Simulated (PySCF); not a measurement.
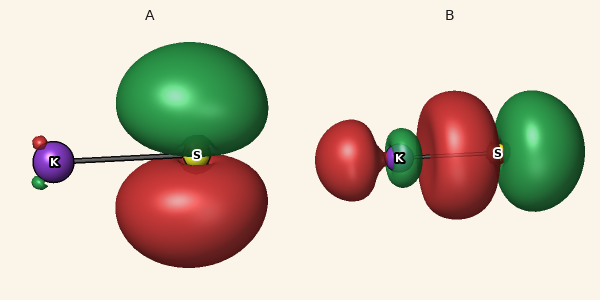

*KS (charge −1). Two frontier orbitals, each drawn at the value that holds 80 % of its norm (green and red are the two phases), in no order; of a degenerate pair one member is drawn.*

These are results of PBE0/aug-pcseg-1, non-relativistic, at a bond length of 2.704 Å in PySCF, not measurements.

### Label each orbital by symmetry, say whether it is occupied, and order them by energy.

Orbital B: σ, occupied, 0.08 eV; mainly on S (80 %).
Orbital A: π, occupied, 0.30 eV; mainly on S (95 %).
